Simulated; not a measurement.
# Y/SnS2/Y: the effect of an inserted layer, part 4 of 6

The clean Y/SnS2/Y junction against two with a changed interface. Both electrodes are Y hcp(0001); the barrier is SnS2 1T layers (two layers in the relaxed core). In the first transport cell, after relaxation, the nearest pair of electrode and barrier is Y–S at 2.57 Å, along the normal, at the lower face and Y–S at 2.57 Å, along the normal, at the upper one. Added layers are forced onto the same net, whatever their own spacing. All share a net of side 3.68 Å, which strains the lower electrode by +0.5 % and the barrier by +0.0 %, against typed lattice constants near PBE's. The first steps treat the bulk electrodes alone.

PBE+D3(BJ) DFT, plane waves, PAW files (the session's first sound run).

So far, transmission at the Fermi level (a spin, zone mean): step 4 (T(E) of the junction, inserted clean, atomic planes in the barrier 6) 0.267; step 5 (conductance on a fine mesh, inserted clean, atomic planes in the barrier 6) 0.297.

### 6. Relaxing the interfaces, 15 atoms, inserted 1 monolayer of Ag at the left face

This step: PBE+D3(BJ) DFT, plane waves, PAW files.

System of this step: Y/1 monolayer of Ag/SnS2/Y. The cell holds 15 atoms: 8 Y, 1 Ag, 4 S and 2 Sn. Cell: a = 3.680 Å, b = 3.680 Å, c = 50.259 Å, α = 90.0°, β = 90.0°, γ = 120.0°. Vacuum lies along c.

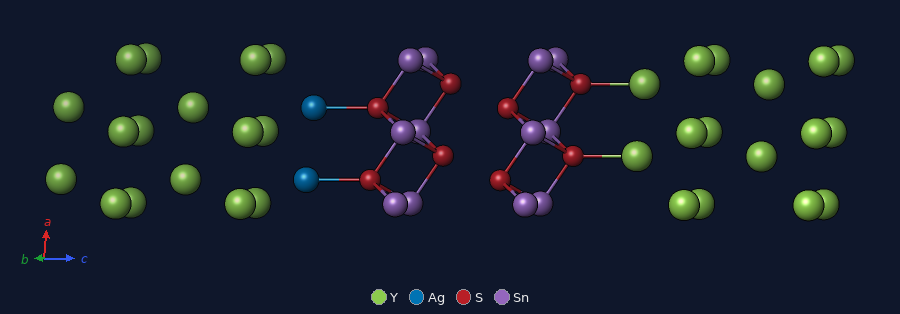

The cell of this step (yttrium green, silver blue, sulfur red, tin purple). 2×1×1 cells are drawn. Some periodic images of atoms are drawn too.

The new interface needs a relaxation of its own, since bond lengths at the faces set the dipole and the overlap. A short slab in vacuum serves: only the barrier and the layers next to it are taken over, and later cells can add or drop layers in the barrier's middle. The dipole correction removes the field that unlike faces would set up across the vacuum. Dispersion is added because the sheets are held by van der Waals forces.

Contents of input.yaml:

```yaml
crystal:
  lattice:
    - [3.68, 0.0, 0.0]
    - [-1.84, 3.1869734859, 0.0]
    - [0.0, 0.0, 50.2593395699]
  atoms:
    - { symbol: "Y", position: [0.33333333, 0.66666667, 0.1591743956] }
    - { symbol: "Y", position: [0.0, 0.0, 0.2153660559] }
    - { symbol: "Y", position: [0.33333333, 0.66666667, 0.2715577163] }
    - { symbol: "Y", position: [0.0, 0.0, 0.3277493766] }
    - { symbol: Ag, position: [0.33333333, 0.66666667, 0.3805635434] }
    - { symbol: S, position: [0.33333333, 0.66666667, 0.4382642618] }
    - { symbol: Sn, position: [0.0, 0.0, 0.467711525] }
    - { symbol: S, position: [0.66666667, 0.33333333, 0.4971587882] }
    - { symbol: S, position: [0.33333333, 0.66666667, 0.5556553786] }
    - { symbol: Sn, position: [0.0, 0.0, 0.5851026418] }
    - { symbol: S, position: [0.66666667, 0.33333333, 0.614549905] }
    - { symbol: "Y", position: [0.66666667, 0.33333333, 0.6722506234] }
    - { symbol: "Y", position: [0.0, 0.0, 0.7284422837] }
    - { symbol: "Y", position: [0.66666667, 0.33333333, 0.7846339441] }
    - { symbol: "Y", position: [0.0, 0.0, 0.8408256044] }
kpoints:
  mp_grid: { grid: [8, 8, 1] }
scf:
  occupations: { method: fermi_dirac, width: 0.1 }
  max_iter: 150
hamiltonian:
  xc: pbe
  dispersion: d3bj
efield:
  axis: 3
  dipole_correction: true
relax:
  f_tol: 0.04
  max_steps: 60
output:
  forces: true
```

Started as:

```
> dft run input.yaml --threads 4 --pin off --max-ram 10240MiB --backend cpu --events-out ev --progress --plain --runs-dir out
```

Numbers of over 12 decimals in the logs are rounded to 6 here.

What it wrote:

```text
[...]
Crystal: 15 atoms, lattice volume = 589.445 Å³
Basis set: ecut = 420 eV, 11495 PW (Γ), exchange–correlation on 50×50×720 points (8 copies of the dense FFT grid, shifted against one another)
Bands: 96, of which v1, the nominal top of the filled ones, is band 80 counted from 1 (79 counted from 0)
Symmetry: 6 space group operations
[...]
k-points: 10 of 64 (time reversal used)
[...]
SCF iter   1: F=—  HF=-54042.666351 eV  |F-HF|=—  |Δ(HF+E_count)|=         —  Δρ=1.13e-2  dr2=1.89e2  ethr=1.77e-3  p=-0.021 e·Å  D=-6.55e-3 V/Å  ΔV_dip=0.33 eV  dr2_dipole=1.97e2  V_vac-E_F(+/−)=3.37/3.04 eV  ⟨swp⟩=9.0  Hψ=3919  notcnv=0
[...]
SCF iter   8: F=-54041.996427 eV  HF=-54041.996435 eV  |F-HF|=7.52e-6  |Δ(HF+E_count)|=   1.13e-6  Δρ=1.24e-5  dr2=7.55e-6  ethr=2.52e-8  p=-0.000 e·Å  D=-1.51e-4 V/Å  ΔV_dip=0.01 eV  dr2_dipole=1.84e-6  V_vac-E_F(+/−)=3.34/3.34 eV  ⟨swp⟩=4.2  Hψ=2919  notcnv=0
[...]
SCF 1 converged in 8 iterations: F = -54041.996427 eV  dr2 = 7.55e-6
[...]
relax step   1: F+E_penalty+E_count = -54041.99642723 eV  Δ(F+E_penalty+E_count) = +0.000e0 eV  max|allowed force component| = 1.607e0 eV/Å  Δτ_max = 0.0000 Å  (8 SCF iters, dr2 threshold 4.00e-5 eV, accepted)
[...]
SCF iter   1: F=—  HF=-54042.610098 eV  |F-HF|=—  |Δ(HF+E_count)|=         —  Δρ=6.91e-3  dr2=1.30e1  ethr=3.10e-3  p=-0.000 e·Å  D=-1.51e-4 V/Å  ΔV_dip=0.01 eV  dr2_dipole=7.46e0  V_vac-E_F(+/−)=3.36/3.36 eV  ⟨swp⟩=5.8  Hψ=2336  notcnv=0
[...]
SCF iter   6: F=-54042.420327 eV  HF=-54042.420385 eV  |F-HF|=5.75e-5  |Δ(HF+E_count)|=   3.76e-5  Δρ=7.76e-5  dr2=9.90e-5  ethr=6.29e-8  p=-0.001 e·Å  D=-2.05e-4 V/Å  ΔV_dip=0.01 eV  dr2_dipole=6.78e-7  V_vac-E_F(+/−)=3.33/3.31 eV  ⟨swp⟩=4.2  Hψ=3970  notcnv=0
[...]
SCF 2 converged in 6 iterations: F = -54042.420327 eV  dr2 = 9.90e-5
relax step   2: F+E_penalty+E_count = -54042.42032722 eV  Δ(F+E_penalty+E_count) = -4.239e-1 eV  max|allowed force component| = 5.470e-1 eV/Å  Δτ_max = 0.1949 Å  (6 SCF iters, dr2 threshold 1.00e-4 eV, accepted)
SCF iter   1: F=—  HF=-54042.664938 eV  |F-HF|=—  |Δ(HF+E_count)|=         —  Δρ=7.41e-3  dr2=7.18e0  ethr=3.10e-3  p=-0.001 e·Å  D=-2.05e-4 V/Å  ΔV_dip=0.01 eV  dr2_dipole=2.03e0  V_vac-E_F(+/−)=3.31/3.30 eV  ⟨swp⟩=5.1  Hψ=2539  notcnv=0
[...]
SCF iter   8: F=-54042.519963 eV  HF=-54042.519970 eV  |F-HF|=6.95e-6  |Δ(HF+E_count)|=   5.11e-7  Δρ=1.02e-5  dr2=6.95e-6  ethr=1.18e-8  p=-0.001 e·Å  D=-2.11e-4 V/Å  ΔV_dip=0.01 eV  dr2_dipole=1.14e-6  V_vac-E_F(+/−)=3.33/3.32 eV  ⟨swp⟩=4.6  Hψ=2990  notcnv=0
[...]
SCF 3 converged in 8 iterations: F = -54042.519963 eV  dr2 = 6.95e-6
relax step   3: F+E_penalty+E_count = -54042.51996325 eV  Δ(F+E_penalty+E_count) = -9.964e-2 eV  max|allowed force component| = 8.424e-1 eV/Å  Δτ_max = 0.1942 Å  (8 SCF iters, dr2 threshold 1.87e-5 eV, accepted)
[...]
relax step   4: F+E_penalty+E_count = -54042.61505893 eV  Δ(F+E_penalty+E_count) = -9.510e-2 eV  max|allowed force component| = 2.212e-1 eV/Å  Δτ_max = 0.1943 Å  (6 SCF iters, dr2 threshold 8.22e-5 eV, accepted)
[...]
relax step   5: F+E_penalty+E_count = -54042.64214422 eV  Δ(F+E_penalty+E_count) = -2.709e-2 eV  max|allowed force component| = 1.147e-1 eV/Å  Δτ_max = 0.1949 Å  (9 SCF iters, dr2 threshold 3.37e-6 eV, accepted)
[...]
relax step   6: F+E_penalty+E_count = -54042.65111564 eV  Δ(F+E_penalty+E_count) = -8.971e-3 eV  max|allowed force component| = 1.152e-1 eV/Å  Δτ_max = 0.1473 Å  (10 SCF iters, accepted)
[...]
relax step   7: F+E_penalty+E_count = -54042.65236739 eV  Δ(F+E_penalty+E_count) = -1.252e-3 eV  max|allowed force component| = 1.454e-2 eV/Å  Δτ_max = 0.0309 Å  (6 SCF iters, dr2 threshold 3.57e-6 eV, accepted)
[...]
SCF iter   4: F=-54042.652368 eV  HF=-54042.652368 eV  |F-HF|=2.78e-8  |Δ(HF+E_count)|=   6.90e-9  Δρ=1.46e-6  dr2=3.76e-8  ethr=6.29e-11  p=-0.001 e·Å  D=-2.91e-4 V/Å  ΔV_dip=0.01 eV  dr2_dipole=1.46e-9  V_vac-E_F(+/−)=3.34/3.32 eV  ⟨swp⟩=4.2  Hψ=2905  notcnv=0
[...]
SCF 8 converged in 4 iterations: F = -54042.652368 eV  dr2 = 3.76e-8
relax step   8: F+E_penalty+E_count = -54042.65236793 eV  Δ(F+E_penalty+E_count) = -5.422e-7 eV  max|allowed force component| = 1.452e-2 eV/Å  Δτ_max = 0.0000 Å  (4 SCF iters, accepted)
SCF converged after 4 iterations
Free energy (F): -54042.652368 eV
[...]
Internal energy: -54042.030467 eV  (E = F + TS)
E sigma→0 (E₀):  -54042.341418 eV
Entropy (-TS):   -0.621901 eV (-41.460 meV/atom)
Fermi energy:    5.603631 eV
Dipole field:    D = -0.000261 V/Å  (p = -0.000850 e·Å, saw-weighted, corrected)
Work function:   Φ+ = 3.3387 eV   Φ− = 3.3259 eV
[...]
--- Forces (eV/Å), atoms counted from 1 ---
  atom   1  Y      0.00000000     0.00000000    -0.00118096
  atom   2  Y     -0.00000000    -0.00000000     0.00101441
  atom   3  Y      0.00000000     0.00000000    -0.00246156
  atom   4  Y      0.00000000     0.00000000    -0.00201416
  atom   5  Ag     0.00000000     0.00000000     0.00296164
  atom   6  S      0.00000000     0.00000000     0.00290527
  atom   7  Sn    -0.00000000    -0.00000000    -0.01071741
  atom   8  S     -0.00000000    -0.00000000     0.01451748
  atom   9  S      0.00000000    -0.00000000    -0.00631175
  atom  10  Sn     0.00000000     0.00000000    -0.00417550
  atom  11  S     -0.00000000    -0.00000000    -0.00072986
  atom  12  Y     -0.00000000    -0.00000000    -0.00062808
  atom  13  Y      0.00000000     0.00000000     0.00745437
  atom  14  Y     -0.00000000    -0.00000000     0.00018137
  atom  15  Y      0.00000000     0.00000000    -0.00084729
  max |Σ_I F_I| component: 3.20e-5 eV/Å
--- Relaxed structure (8 steps of the walk, 8 accepted, 0 SCFs on fresh bases) ---
  F+E_penalty+E_count = -54042.65236793 eV   max|allowed force component| = 1.452e-2 eV/Å
  atoms:
    - { symbol: Y, position: [0.333333, 0.666667, 0.174478] }
    - { symbol: Y, position: [-1.1605649444040585e-17, -1.7270135943208997e-17, 0.228865] }
    - { symbol: Y, position: [0.333333, 0.666667, 0.284245] }
[...]
- { symbol: Ag, position: [0.333333, 0.666667, 0.384366] }
    - { symbol: S, position: [0.333333, 0.666667, 0.434355] }
    - { symbol: Sn, position: [-3.622883191482934e-17, -1.7270135943208994e-17, 0.464971] }
    - { symbol: S, position: [0.666667, 0.333333, 0.494052] }
    - { symbol: S, position: [0.333333, 0.666667, 0.550692] }
    - { symbol: Sn, position: [-4.009366133446613e-17, -1.7270135943209e-17, 0.579813] }
    - { symbol: S, position: [0.666667, 0.333333, 0.612722] }
    - { symbol: Y, position: [0.666667, 0.333333, 0.663928] }
    - { symbol: Y, position: [-4.51493496068744e-17, -1.7270135943209003e-17, 0.719818] }
    - { symbol: Y, position: [0.666667, 0.333333, 0.775484] }
    - { symbol: Y, position: [-4.886255337531841e-17, -1.727013594320901e-17, 0.829753] }
```

The job ended after 85 s (4 threads of Arm Neoverse V2, shared host; peak memory 1.6 GiB).

This run has no spin polarisation although its electron count is odd.

The steps of the relaxation:

| step | energy less that of the first step (eV) | largest force component (eV/Å) |
| --- | --- | --- |
| 1 | 0.0000 | 1.6071 |
| 2 | -0.4239 | 0.5470 |
| 3 | -0.5235 | 0.8424 |
| 4 | -0.6186 | 0.2212 |
| 5 | -0.6457 | 0.1147 |
| 6 | -0.6547 | 0.1152 |
| 7 | -0.6559 | 0.0145 |
| 8 | -0.6559 | 0.0145 |

Forces are held to the 6 operations that the run works with; a distortion that breaks them can't arise in this run.

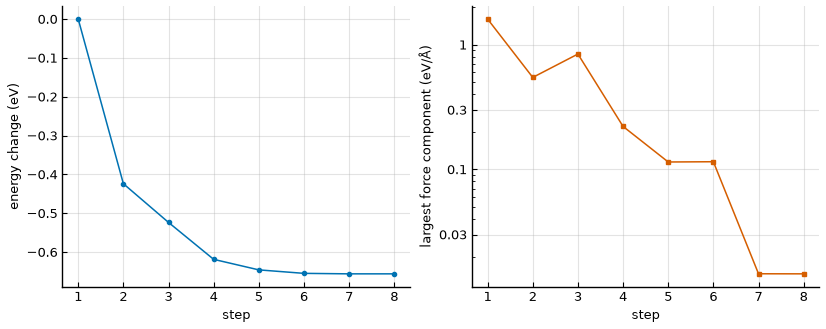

Energy and largest force along the relaxation.

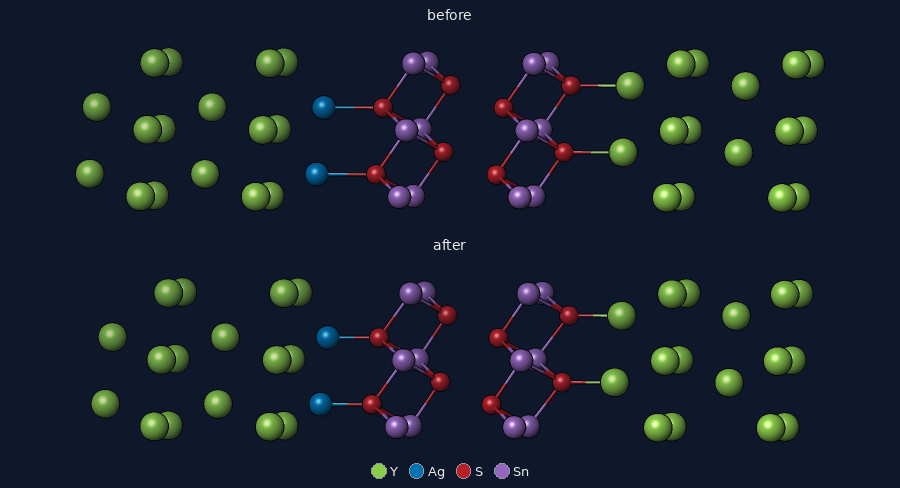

The structure before and after the relaxation, drawn at the same scale.

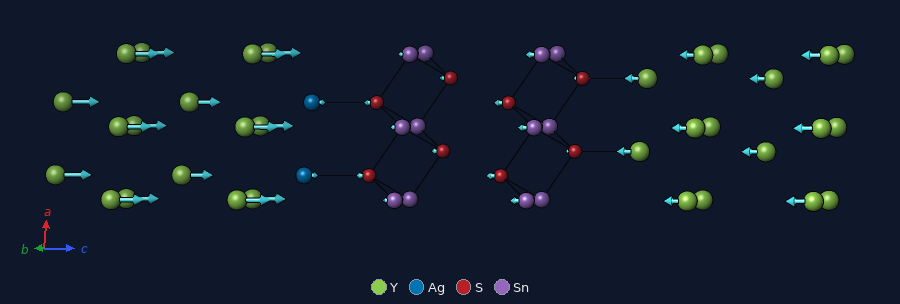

Displacements in the relaxation, exaggerated; the longest in the cell stands for 0.77 Å. 2×1×1 cells are drawn. Some periodic images of atoms are drawn too.

The atoms that moved most (Å):

| atom | dx | dy | dz | length |
| --- | --- | --- | --- | --- |
| Y1 | 0.000 | 0.000 | 0.769 | 0.769 |
| Y4 | 0.000 | 0.000 | 0.689 | 0.689 |
| Y2 | 0.000 | 0.000 | 0.678 | 0.678 |
| Y3 | 0.000 | 0.000 | 0.638 | 0.638 |
| Y15 | 0.000 | 0.000 | -0.557 | 0.557 |
| Y14 | 0.000 | 0.000 | -0.460 | 0.460 |
| Y13 | 0.000 | 0.000 | -0.433 | 0.433 |
| Y12 | 0.000 | 0.000 | -0.418 | 0.418 |

Final coordinates:

```xyz
15
Lattice="3.6800 0.0000 0.0000 -1.8400 3.1870 0.0000 0.0000 0.0000 50.2593" Properties=species:S:1:pos:R:3
Y     0.0000    2.1246    8.7691
Y     0.0000    0.0000   11.5026
Y     0.0000    2.1246   14.2860
Y     0.0000    0.0000   17.1617
Ag    0.0000    2.1246   19.3180
S     0.0000    2.1246   21.8304
Sn    0.0000    0.0000   23.3691
S     1.8400    1.0623   24.8307
S     0.0000    2.1246   27.6774
Sn    0.0000    0.0000   29.1410
S     1.8400    1.0623   30.7950
Y     1.8400    1.0623   33.3686
Y     0.0000    0.0000   36.1776
Y     1.8400    1.0623   38.9753
Y     0.0000    0.0000   41.7028
```

Numbers from this step:

```
free energy  : -54042.6524 eV
Fermi energy : 5.604 eV
```

The largest force component on a free atom ends at 0.015 eV/Å. At one or more of this run's solves the program warned of density in the dipole ramp over its bound, where dipole, forces and levels can be off.

(Part 4 of 6 ends here.)

[Logs are printed without paths, hosts, clocks, repeated set-up lines and the standing remarks that a program may print on its own settings, such as how far it seeks lower states.]

[Hosts, paths, dates, database ids (printed as entryN), source tags and the programs' standing remarks are cut or masked in the printed files.]
